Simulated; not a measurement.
# Ionisation potential and electron affinity of WS2 (2H monolayer)

Wanted: ionisation potential and electron affinity of WS2 (2H monolayer) from density functionals and G0W0.

Main program and level: unnamed code; density functionals and G0W0, plane waves, PAW, Coulomb interaction cut off across the vacuum.

## Step 1: The structure

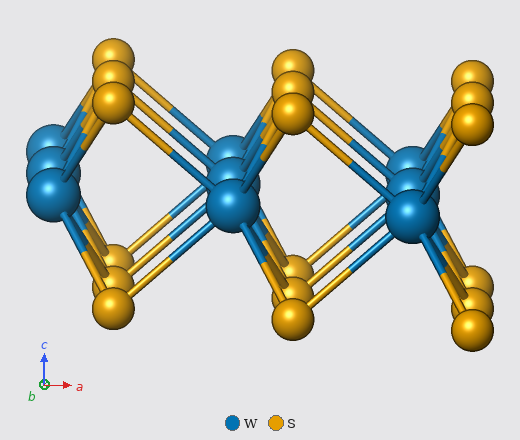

Start, viewed nearly edge on; tungsten blue, sulfur orange. 3×3×1 cells are drawn.

The cell holds 3 atoms: 1 W and 2 S. Cell: a = 3.160 Å, b = 3.160 Å, c = 29.500 Å, α = 90.0°, β = 90.0°, γ = 120.0°. Vacuum lies along c.

The structure was relaxed with PBE-D3(BJ). In the band run's own cell and settings the largest force is 0.10 eV/Å. The runs that relaxed it are not among those shown. Spin-orbit coupling is left out unless a step names it. The default PAW set here is soft_1. Its files were made with PBE. The Coulomb interaction is cut off across the vacuum.

## Step 2: PBE, 9×9×1 mesh

Levels along a band path, at the cheap level, show where the edges lie and whether the meshes to come will hold them.

This step: DFT, PBE, plane waves, PAW.

The input, input.yaml:

```yaml
crystal:
  lattice:
    - [3.1595844347, 0.0, 0.0]
    - [-1.5797922173, 2.7362803858, 0.0]
    - [0.0, 0.0, 29.5]
  atoms:
    - { symbol: W, position: [0.3333333333, 0.6666666667, 0.5] }
    - { symbol: S, position: [0.6666666667, 0.3333333333, 0.5534269388] }
    - { symbol: S, position: [0.6666666667, 0.3333333333, 0.4465730612] }
  periodic: [true, true, false]
kpoints:
  mp_grid: { grid: [9, 9, 1] }
  band_path:
    path:
      - [0, 0, 0]
      - [0.5, 0, 0]
      - [0.3333333333333, 0.3333333333333, 0]
      - [0, 0, 0]
    npoints: 10
hamiltonian:
  xc: pbe
  pseudopotentials: { kind: paw, paw: { folder: "./paw" } }
scf:
  occupations: { method: fermi_dirac, width: 0.02 }
  n_extra_bands: 5
output:
  eigenvalues: true
  forces: true
  stress: true
  write_density: true
  write_potential: true
  elf: true
  volumetric_format: npy
```

Started as:

```sh
$ dft run input.yaml --threads 3 --pin off --max-ram 92160MiB --backend cuda --events-out ev --progress --plain --runs-dir out --devices 1 --max-vram 13GiB
```

Numbers of over 12 decimals in the logs are rounded to 6 here.

The program printed:

```text
scf.n_extra_bands = 5 over 13 filled bands (N_el = 26.0): the run solves 18 bands
GPUs: using 1 of 1 available (devices: 1).
Engine: dft, x86_64-unknown-linux-gnu
Pseudopotentials: kind: paw
Pseudopotential: W, paw, valence charge 14, recommended cutoff 420 eV (normal), <dir>
Pseudopotential: S, paw, valence charge 6, recommended cutoff 420 eV (normal), <dir>
Functional definition: PBE
  parameter kappa = 0.804
  parameter beta = 0.066725
  exchange = pbe_x(kappa = kappa, mu = beta*pi^2/3)
  correlation = pbe_c(beta = beta)
device memory: the entry about to start is reckoned to put 1.6 GiB on a device that reports 77.3 GiB free (of which the cap on the GPU budget leaves the run 13.0 GiB)
GPU FFT provider: cuFFT
GPU libraries: cuBLAS 13.8.2, cuFFT 12.4.0, cuSOLVER 12.3.4
Crystal: 3 atoms, lattice volume = 255.043 Å³
Basis set: ecut = 420 eV, 4935 PW (Γ), exchange–correlation on 48×48×400 points (8 copies of the dense FFT grid, shifted against one another)
Bands: 18, of which v1, the nominal top of the filled ones, is band 13 counted from 1 (12 counted from 0)
Symmetry: 12 space group operations
Space group: P-6m2 (ITA 187), of the structure as read, at distance tolerance 6.3e-5 Å
k-points: 12 of 81 (time reversal used)
Non-local potential: W, projectors of the file, l = 0: 3, l = 1: 2, l = 2: 2, l = 3: 1
Non-local potential: S, projectors of the file, l = 0: 2, l = 1: 2, l = 2: 1
PAW form: soft (Blöchl's): semilocal exchange-correlation on the pseudo side does not see the compensation charge
PAW one-centre angular grid: W, 590 points (default); XC on 64 Gauss nodes
PAW one-centre angular grid: S, 110 points (default); XC on 64 Gauss nodes
Initial density: superposition of atomic densities (neutral atoms: chi_scale 0, normalization atom)
Initial wavefunctions: pseudopotential atomic-orbital guess
GPU buffer pool allocated for 115200 grid points (all kernels)
GPU transforms: local potential and band sums: pruned to the plane-wave sphere, on 24×24×200
Functional: x = pbe(κ = 0.804, μ = 0.219515), c = pbe(β = 0.066725)
SCF iter   1: F=—  HF=-12192.943357 eV  |F-HF|=—  |Δ(HF+E_count)|=         —  Δρ=2.15e-2  dr2=1.36e0  ethr=3.10e-3  ⟨swp⟩=19.1  Hψ=2599  notcnv=0
preconditioner: auto → none  [insulator: Δε(μ)=1.923 eV  Ē_g=9.702 eV  σ=0.020 eV  W_gap=1.00  n_scr=16 (ndim 8)  ℏωp=9.9 eV  f_vac=0.756  D(μ)=0.00/eV (n_scr^D=0)  ε∞_Penn≈2.0]
SCF iter   2: F=—  HF=-12192.562622 eV  |F-HF|=—  |Δ(HF+E_count)|=   3.81e-1  Δρ=9.19e-3  dr2=2.26e-1  ethr=3.10e-3  ⟨swp⟩=4.4  Hψ=650  notcnv=0  defer=12
SCF iter   3: F=—  HF=-12192.589261 eV  |F-HF|=—  |Δ(HF+E_count)|=   2.66e-2  Δρ=7.46e-3  dr2=4.05e-1  ethr=8.71e-4  ⟨swp⟩=4.3  Hψ=520  notcnv=0  defer=12
SCF iter   4: F=—  HF=-12192.526475 eV  |F-HF|=—  |Δ(HF+E_count)|=   6.28e-2  Δρ=3.42e-3  dr2=2.08e-2  ethr=8.71e-4  ⟨swp⟩=3.7  Hψ=456  notcnv=0  defer=12
SCF iter   5: F=—  HF=-12192.525994 eV  |F-HF|=—  |Δ(HF+E_count)|=   4.81e-4  Δρ=6.08e-4  dr2=1.62e-3  ethr=8.01e-5  ⟨swp⟩=3.8  Hψ=488  notcnv=0  defer=12
SCF iter   6: F=—  HF=-12192.525796 eV  |F-HF|=—  |Δ(HF+E_count)|=   1.98e-4  Δρ=2.20e-4  dr2=7.65e-5  ethr=6.22e-6  ⟨swp⟩=2.9  Hψ=386  notcnv=0  defer=12
SCF iter   7: F=—  HF=-12192.525866 eV  |F-HF|=—  |Δ(HF+E_count)|=   7.02e-5  Δρ=4.48e-5  dr2=1.32e-5  ethr=2.94e-7  ⟨swp⟩=3.2  Hψ=448  notcnv=0  defer=12
SCF iter   8: F=—  HF=-12192.525863 eV  |F-HF|=—  |Δ(HF+E_count)|=   2.97e-6  Δρ=1.48e-5  dr2=1.23e-6  ethr=5.08e-8  ⟨swp⟩=3.3  Hψ=392  notcnv=0  defer=12
SCF iter   9: F=-12192.525863 eV  HF=-12192.525863 eV  |F-HF|=3.52e-8  |Δ(HF+E_count)|=   1.93e-7  Δρ=3.36e-6  dr2=4.54e-8  ethr=3.85e-10  ⟨swp⟩=27.2  Hψ=2910  notcnv=0
SCF 1 converged in 9 iterations: F = -12192.525863 eV  dr2 = 4.54e-8
[...]
device memory: the entry about to start is reckoned to put 1.5 GiB on a device that reports 72.7 GiB free (of which the cap on the GPU budget leaves the run 13.0 GiB)
NSCF: frozen V_eff on 31 k-points, pencils in batches of 32, up to order 80
SCF converged after 9 iterations
Free energy (F): -12192.525863 eV
Harris-Foulkes:  -12192.525863 eV  (|F-HF|=3.52e-8)
Internal energy: -12192.525863 eV  (E = F + TS)
E sigma→0 (E₀):  -12192.525863 eV
Fermi energy:    -4.725440 eV
--- Per-component energies (eV) ---
  E_band       = -622.096658
  E_kinetic    = 634.168510
  E_local      = -43534.995386  (includes V_loc(G=0)·N_el)
  E_nonlocal   = 43.788974
  E_hartree    = 21406.757041
  E_xc         = -445.880883
  E_vxc        = -397.322562  (∫ρ·V_xc dr)
  E_paw        = -9794.687385  (= ΣΔE_a)
  E_vpaw       = -181.246422  (= ΣTr[D̂ρ^β])
  E_aug_tail   = 0.000155  (compensation charges beyond the density's cutoff)
  E_ewald      = 19498.323112
  E_smearing   = -0.000000  (= −TS)
  E_closure    = -0.000000  (closes the sum)
  Σ components = -12192.525863   (vs F -12192.525863, Δ=0.00e0)
--- Forces (eV/Å), atoms counted from 1 ---
  atom   1  W     -0.00000000     0.00000000     0.00000000
  atom   2  S      0.00000000    -0.00000000     0.10033868
  atom   3  S      0.00000000    -0.00000000    -0.10033868
  max |Σ_I F_I| component: 3.24e-17 eV/Å
--- 2D stress c σ (N/m, compression-positive) ---
        1.813898       0.000000       0.000000
        0.000000       1.813898       0.000000
        0.000000       0.000000       0.000000
  P = ½ c Tr σ = 1.8139 N/m
--- Band table (eV; the first three rows and the last of 12) ---
  k-point 0: bands = [... 9 lower, -7.8800, -7.2534, -7.2534, -5.8179, -2.7461, -2.7461, -2.6145, -2.6145, ... 1 higher]
  k-point 1: bands = [... 9 lower, -8.2988, -7.5652, -7.0600, -5.9178, -3.0749, -2.8802, -2.7881, -2.3821, ... 1 higher]
  k-point 2: bands = [... 9 lower, -8.1896, -7.7857, -7.2773, -6.4193, -3.4318, -3.0668, -2.6308, -1.6882, ... 1 higher]
  k-point 11: bands = [... 9 lower, -9.5821, -8.9744, -8.1159, -5.6855, -3.7654, -2.3916, -1.6127, -0.0446, ... 1 higher]
```

The job ended after 12 s (1 × NVIDIA H100 80GB HBM3 (shared by 6 runs) with 3 threads of AMD EPYC 7R13 (Zen 3), shared host; peak memory 0.98 GiB).

This step gave:

- filled bands: 13
- gap: 1.920 eV
- valence top at: K
- conduction bottom at: K
- least direct gap: 1.920 eV
- cell height: 29.5 Å
- thickness between outer atoms: 3.152 Å
- ionisation potential (top face): 5.685 eV
- electron affinity (top face): 3.765 eV

The gap is direct, at (0.333, 0.333, 0.000).

Planar mean of the electrostatic potential energy against height above the sheet's middle:

```tsv
height above the sheet's middle (Å)	planar mean of the electrostatic potential energy (eV)
-6	-8.2e-5
-4	-0.0265
-2	-11.0
0	-20.6
2	-11.0
4	-0.0265
6	-8.2e-5
```

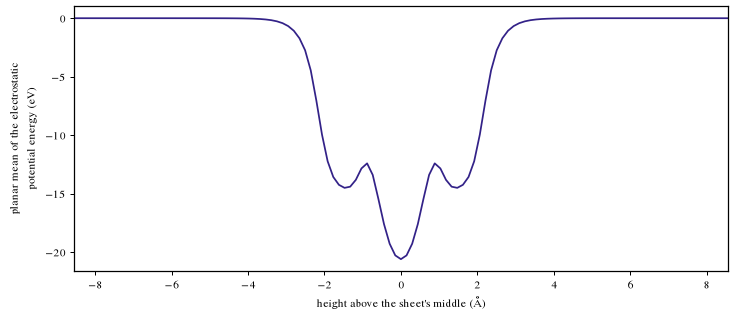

Planar mean of the electrostatic potential energy, plotted against height above the sheet's middle.

## Step 3: HSE06, 9×9×1 mesh

HSE06 mixes in a quarter of exact exchange at short range. Exchange couples all pairs of k points, which makes a full band path dear, so levels are read on the mesh and at chosen points.

This step: DFT, HSE06, plane waves, PAW.

input.yaml: that of step 2 with these lines changed.

```diff
@@ -13,13 +13,9 @@
   band_path:
-    path:
-      - [0, 0, 0]
-      - [0.5, 0, 0]
-      - [0.3333333333333, 0.3333333333333, 0]
-      - [0, 0, 0]
-    npoints: 10
+    path: [[0.0, 0.0, 0.0], [0.5, 0.0, 0.0], [0.3333333333, 0.3333333333, 0.0]]
+    npoints: 1
 hamiltonian:
-  xc: pbe
+  xc: hse06
   pseudopotentials: { kind: paw, paw: { folder: "./paw" } }
 scf:
-  occupations: { method: fermi_dirac, width: 0.02 }
+  occupations: { method: fixed }
   n_extra_bands: 5
@@ -27,4 +23,2 @@
   eigenvalues: true
-  forces: true
-  stress: true
   write_density: true
```

The program printed:

```text
[...]
GPUs: using 1 of 1 available (devices: 1).
[...]
davidson cushion auto → on  (no smearing: the cushion is to keep the highest requested band from converging to the state above it; pin scf.eigensolver.cushion to override)
[...]
GPU FFT provider: cuFFT
GPU libraries: cuBLAS 13.8.2, cuFFT 12.4.0, cuSOLVER 12.3.4
Crystal: 3 atoms, lattice volume = 255.043 Å³
Basis set: ecut = 420 eV, 4935 PW (Γ)
Bands: 18, of which v1, the nominal top of the filled ones, is band 13 counted from 1 (12 counted from 0)
[... 1 set-up line left out ...]
[...]
k-points: 12 of 81 (time reversal used)
[...]
GPU buffer pool allocated for 115200 grid points (all kernels)
[...]
iter 1 solved again at ethr=5.50e-3 eV; its pass at ethr=1.00e-1 eV (dr2=1.43e0 eV) is discarded
[...]
hybrid SCF converged: 2 outer / 8 inner (+5 warm-up), last move |dexx| = 2.25e-7 eV, tail = 1.98e-7 eV
Stability not checked: this state was not tested for a lower state beside it, because the functional holds exact exchange (a hybrid, or Hartree-Fock), whose exchange loop this test does not read (fock_operator; see scf.lower_state_search)
Free energy (F): -12194.497217 eV
Frozen-core exchange: fock
[...]
Internal energy: -12194.497217 eV  (E = F + TS)
E sigma→0 (E₀):  -12194.497217 eV
Fermi energy:    -6.089762 eV
[...]
--- Band table (eV; the first three rows and the last of 12) ---
  k-point 0: bands = [... 9 lower, -8.6683, -7.8814, -7.8814, -6.2551, -2.4192, -2.4192, -2.3197, -2.3197, ... 1 higher]
  k-point 1: bands = [... 9 lower, -9.1080, -8.2292, -7.7399, -6.3815, -2.8213, -2.5552, -2.5160, -2.0156, ... 1 higher]
  k-point 2: bands = [... 9 lower, -8.9349, -8.5429, -8.0135, -6.9515, -3.2171, -2.8247, -2.2849, -1.2409, ... 1 higher]
  k-point 11: bands = [... 9 lower, -10.5789, -9.8726, -8.9633, -6.0898, -3.6742, -2.0117, -1.2036, 0.5802, ... 1 higher]
  the weakly bound empty levels are not read free of the cell's end (exact_exchange)
```

Elapsed: 39 s, on 1 × NVIDIA H100 80GB HBM3 (shared by 6 runs) with 3 threads; peak memory 1.5 GiB.

Numbers from this step:

- gap: 2.416 eV
- valence top at: K
- conduction bottom at: K
- least direct gap: 2.416 eV
- cell height: 29.5 Å
- thickness between outer atoms: 3.152 Å
- ionisation potential (top face): 6.090 eV
- electron affinity (top face): 3.674 eV
- exact-exchange fraction: 0.25

The gap stands +0.50 eV against PBE.

## Step 4: G0W0@PBE, 217 bands, 9×9×1 mesh

Now the one-shot GW correction: screening in the RPA, then the self-energy of the levels asked for.

This step: G0W0 on PBE, plane waves, PAW.

The input, input.yaml:

```yaml
crystal:
  lattice:
    - [3.1595844347, 0.0, 0.0]
    - [-1.5797922173, 2.7362803858, 0.0]
    - [0.0, 0.0, 29.5]
  atoms:
    - { symbol: W, position: [0.3333333333, 0.6666666667, 0.5] }
    - { symbol: S, position: [0.6666666667, 0.3333333333, 0.5534269388] }
    - { symbol: S, position: [0.6666666667, 0.3333333333, 0.4465730612] }
  periodic: [true, true, false]
kpoints:
  mp_grid: { grid: [9, 9, 1] }
hamiltonian:
  xc: pbe
  pseudopotentials: { kind: paw, paw: { folder: "./paw" } }
scf:
  occupations: { method: fixed }
gw:
  n_empty_bands: 204
  ecut_chi: 50
  qp_bands: [v2, c2]
  qp_kpoints: band_edges
  screening: { model: contour_deformation }
```

The program printed:

```text
GPUs: using 1 of 1 available (devices: 1).
[...]
GPU FFT provider: cuFFT
GPU libraries: cuBLAS 13.8.2, cuFFT 12.4.0, cuSOLVER 12.3.4
Crystal: 3 atoms, lattice volume = 255.043 Å³
Basis set: ecut = 420 eV, 4935 PW (Γ)
Bands: 17, of which v1, the nominal top of the filled ones, is band 13 counted from 1 (12 counted from 0)
[... 1 set-up line left out ...]
[...]
k-points: 12 of 81 (time reversal used)
[...]
1    15     -2.8798   -13.6185    -3.7678   -18.2932  0.7498    -1.9506    -1.9729  root
[...]
11    12     -8.1156   -19.8639     2.9766   -16.6437  0.7093    -8.3612    -8.3591  root
    11    13     -5.6851   -18.8195     0.6746   -18.1494  0.7480    -5.6805    -5.6805  root
    11    14     -3.7650   -15.8389    -3.2212   -19.9093  0.7493    -2.8994    -2.9158  root
    11    15     -2.3912   -12.1302    -4.0249   -17.0042  0.7459    -1.5207    -1.5422  root
[key lines of the parts left out:]
SCF converged after 10 iterations
Free energy (F): -12192.525900 eV
Fermi energy:    -5.685076 eV
```

Wall time 27 s (1 × NVIDIA H100 80GB HBM3 (shared by 6 runs) with 3 threads); peak memory 1.4 GiB; 24 s of CPU time.

Numbers from this step:

- bands summed: 217
- plane waves in the screening matrix: 197
- G0W0 gap on the mesh: 2.765 eV
- k of the valence top: 0.3333, 0.3333, 0
- k of the conduction bottom: 0.3333, 0.3333, 0
- starting gap on the mesh: 1.920 eV
- least direct G0W0 gap on the computed points: 2.765 eV

The gap on the mesh goes from 1.92 eV to 2.76 eV, a correction of +0.84 eV. Between the two edge states, bare exchange in place of the xc potential would open the gap by 4.74 eV, and correlation takes back 3.90 eV.

## Step 5: G0W0@PBE, 507 bands, 9×9×1 mesh

Another rung: the empty bands reach about as high as the screening cutoff, so the two stay in balance.

input.yaml: that of step 4 with these lines changed.

```diff
@@ -17,5 +17,6 @@
   occupations: { method: fixed }
+  convergence: { dr2_threshold: 1.0e-10 }
 gw:
-  n_empty_bands: 204
-  ecut_chi: 50
+  n_empty_bands: 494
+  ecut_chi: 90.0
   qp_bands: [v2, c2]
```

The program printed:

```text
GPUs: using 1 of 1 available (devices: 1).
[...]
GPU FFT provider: cuFFT
GPU libraries: cuBLAS 13.8.2, cuFFT 12.4.0, cuSOLVER 12.3.4
Crystal: 3 atoms, lattice volume = 255.043 Å³
Basis set: ecut = 420 eV, 4935 PW (Γ)
Bands: 17, of which v1, the nominal top of the filled ones, is band 13 counted from 1 (12 counted from 0)
[... 1 set-up line left out ...]
[...]
k-points: 12 of 81 (time reversal used)
[...]
1    15     -2.8798   -13.6186    -4.0405   -18.2932  0.7445    -2.2356    -2.2457  root
[...]
11    12     -8.1155   -19.8639     2.7009   -16.6438  0.7053    -8.6450    -8.6348  root
    11    13     -5.6851   -18.8196     0.3926   -18.1495  0.7429    -5.9639    -5.9626  root
    11    14     -3.7651   -15.8389    -3.5197   -19.9093  0.7429    -3.2081    -3.2144  root
    11    15     -2.3912   -12.1302    -4.2535   -17.0042  0.7414    -1.7602    -1.7709  root
[key lines of the parts left out:]
SCF converged after 12 iterations
Free energy (F): -12192.525900 eV
Fermi energy:    -5.685094 eV
```

Elapsed: 61 s, on 1 × NVIDIA H100 80GB HBM3 (shared by 6 runs) with 3 threads; peak memory 2.3 GiB; 70 s of CPU time.

Numbers from this step:

* bands summed: 507
* plane waves in the screening matrix: 543
* G0W0 gap on the mesh: 2.748 eV
* k of the valence top: 0.3333, 0.3333, 0
* k of the conduction bottom: 0.3333, 0.3333, 0
* starting gap on the mesh: 1.920 eV
* least direct G0W0 gap on the computed points: 2.748 eV

Against the run with 9×9×1 mesh, 204 empty bands, screening to 50 eV, the gap moves by −0.017 eV.

## Step 6: Edges on one scale

Energies in eV below the vacuum level of the top face. Times are wall times on 1 × NVIDIA H100 80GB HBM3 (shared by 6 runs) with 3 threads of AMD EPYC 7R13 (Zen 3), shared host, good to a factor of about two.

```tsv
level	mesh	ionisation potential	electron affinity	difference	time
PBE	9×9×1	5.69	3.77	1.92	12 s
HSE06	9×9×1	6.09	3.67	2.42	39 s
G0W0@PBE, 217 bands	9×9×1	5.68	2.92	2.76	27 s
G0W0@PBE, 507 bands	9×9×1	5.96	3.21	2.75	61 s
```

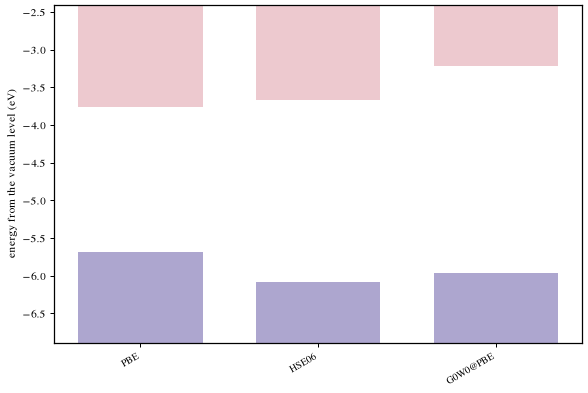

Valence (lower) and conduction (upper) bands against the vacuum level.

## Step 7: What came out

```json
{"PBE": "IP 5.69 eV, EA 3.77 eV", "HSE06": "IP 6.09 eV, EA 3.67 eV", "G0W0@PBE, 507 bands (short of the band limit)": "IP 5.96 eV, EA 3.21 eV", "estimated G0W0 limit": "IP 6.17 eV, EA 3.44 eV", "known limits": "not at the basis limit; coarse mesh for a sheet; no spin-orbit coupling"}
```

From 217 to 507 bands the ionisation potential grows by +0.28 eV while the gap changes by −0.02 eV. A line in one over the bands estimates limits of 6.17 eV and 3.44 eV. Against PBE, G0W0 at that limit moves the valence edge by −0.49 eV and the conduction edge by +0.33 eV. Absolute G0W0 levels, the valence edge above all, usually converge more slowly with bands than the gap, and all values hold for this one mesh. The mesh in the plane is coarse for a sheet; gap and any exciton binding can still move on denser ones. The many-body steps are scalar-relativistic: spin-orbit coupling is not in them.

[Paths, hosts, dates, memory and timing lines, banners, echoed tables and standing remarks are left out of the program output.]

[Logs are printed without paths, hosts, clocks, repeated set-up lines and the standing remarks that a program may print on its own settings, such as how far it seeks lower states.]

[Runs of the session that timed out or met a known fault of the program may be left out.]

[Cells called generated may have been cut or substituted from an entry of the Crystallography Open Database or the Materials Project.]

[Hosts, paths, dates, database ids (printed as entryN), source tags and the programs' standing remarks are cut or masked in the printed files.]
